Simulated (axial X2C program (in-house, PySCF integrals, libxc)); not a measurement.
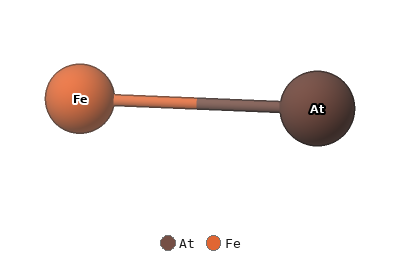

Fig. 1: The molecule at the reference distance of 2.519 Å.

# Relativistic diatomic calculation, with input and output: AtFe⁺

System: AtFe⁺.
Method: EOM-EE-CCSD, two-component X2C with atomic mean-field Coulomb and Gaunt terms, At dyall-acv3z, Fe dyall-acv3z (cores contracted) (axial X2C program (in-house, PySCF integrals, libxc)).

Input file:
```
{"zs": [85, 26], "q": 1, "bas": ["dyall-acv3z", "dyall-acv3z"], "r0": 2.63, "eom": "ee", "thr": -1.0, "nmax": 88}
```

The line is the task of a batch: nuclear charges, charge, bases, a first guess of the distance and further settings. This report covers the levels named above. The log is that of the reference distance.

Launched within a batch (the task file carries these settings):
```bash
python <driver script> task.json out
```

The program's output:
```
two-component X2C + atomic mean field  HF
basis functions 288  fitting functions 1566  grid points 5802
iter        total energy     max residual
   1     -24148.924695021     1.16e+00
   2     -24149.003577662     4.49e-02
   3     -24149.016177133     5.55e-01
   4     -24149.032841108     8.49e-02
   5     -24149.037059600     4.15e-02
   6     -24149.042554595     1.18e-01
   7     -24149.047056901     1.07e-01
   8     -24149.054957384     4.30e-02
   9     -24149.066149402     4.74e-02
  10     -24149.075132469     1.05e-01
  11     -24149.083061738     9.54e-02
  12     -24149.086234586     2.08e-02
  13     -24149.087922469     2.38e-02
  14     -24149.090354688     5.84e-02
  15     -24149.092776295     5.86e-02
  16     -24149.094743062     2.60e-02
  17     -24149.095708278     4.88e-03
  18     -24149.095920694     9.37e-03
  19     -24149.095967679     3.14e-03
  20     -24149.095984166     1.24e-03
  21     -24149.095987717     1.40e-03
  22     -24149.095988173     4.73e-04
  23     -24149.095988247     4.74e-05
  24     -24149.095988256     7.77e-05
  25     -24149.095988258     2.18e-05
  26     -24149.095988258     2.20e-06
  27     -24149.095988258     3.23e-06
  28     -24149.095988258     8.49e-07
converged
one-electron -33868.04321634  Coulomb 9747.60079937  exact exchange -469.60071477  xc functional 0.00000000  nuclear repulsion 464.26424618  atomic mean-field constant -23.31710270
correlated 14  virtual 350  natural virtual 88  E(MP2) -0.329953423  MP2 remainder -0.086019154
iter   CCSD correlation   residual
   1     -0.253155130   1.59e-01
   2     -0.263306024   1.09e-01
   3     -0.273675215   8.70e-02
   4     -0.280080791   7.29e-02
   5     -0.289607909   6.30e-02
   6     -0.296839669   5.19e-02
   7     -0.302540076   4.32e-02
   8     -0.308279218   3.64e-02
   9     -0.312197108   3.04e-02
  10     -0.316091162   2.48e-02
  11     -0.318640561   1.95e-02
  12     -0.321024541   1.46e-02
  13     -0.321603246   1.07e-02
  14     -0.322367565   8.48e-03
  15     -0.322381778   7.23e-03
  16     -0.322461442   6.55e-03
  17     -0.322539383   6.10e-03
  18     -0.322728248   5.68e-03
  19     -0.322940813   5.42e-03
  20     -0.323267338   5.20e-03
  21     -0.323597247   4.90e-03
  22     -0.323921379   4.60e-03
  23     -0.324279476   4.18e-03
  24     -0.324620228   3.67e-03
  25     -0.324929163   2.93e-03
  26     -0.325084693   2.45e-03
  27     -0.325258332   2.09e-03
  28     -0.325465929   1.73e-03
  29     -0.325548595   1.25e-03
  30     -0.325620123   9.58e-04
  31     -0.325656793   6.71e-04
  32     -0.325681614   5.03e-04
  33     -0.325692039   3.85e-04
  34     -0.325707885   3.22e-04
  35     -0.325720745   2.28e-04
  36     -0.325733044   1.80e-04
  37     -0.325746214   1.41e-04
  38     -0.325754309   1.09e-04
  39     -0.325762223   8.43e-05
  40     -0.325765499   6.24e-05
  41     -0.325768034   5.14e-05
  42     -0.325770086   4.22e-05
  43     -0.325770415   3.58e-05
  44     -0.325771082   3.32e-05
  45     -0.325770924   3.12e-05
  46     -0.325770767   2.99e-05
  47     -0.325769978   2.91e-05
  48     -0.325768858   2.77e-05
  49     -0.325766969   2.62e-05
  50     -0.325765098   2.41e-05
  51     -0.325762531   2.22e-05
  52     -0.325759807   1.98e-05
  53     -0.325757369   1.71e-05
  54     -0.325755195   1.49e-05
  55     -0.325752219   1.25e-05
  56     -0.325750630   9.46e-06
  57     -0.325749450   7.51e-06
  58     -0.325748862   5.94e-06
  59     -0.325748468   4.89e-06
  60     -0.325748233   4.07e-06
  61     -0.325748211   3.33e-06
  62     -0.325748166   2.85e-06
  63     -0.325748208   2.30e-06
  64     -0.325748231   1.96e-06
  65     -0.325748266   1.80e-06
  66     -0.325748308   1.69e-06
  67     -0.325748343   1.61e-06
  68     -0.325748385   1.55e-06
  69     -0.325748450   1.49e-06
  70     -0.325748529   1.43e-06
(T) None  T1 0.1219  D1 0.2812  max T2 0.273
```

What the run reported:

- outcome: not converged in a step after the SCF shown
- hardware: 1 thread of Arm Neoverse V2, 24 GiB of memory available, shared host
- wall time: 28 s
- peak memory: 0.89 GiB

What went wrong:

The SCF whose log is shown converged, but the driver noted: CCSD of the reference did not converge. The run therefore gave no full result. To bear in mind: CCSD of the reference did not converge.
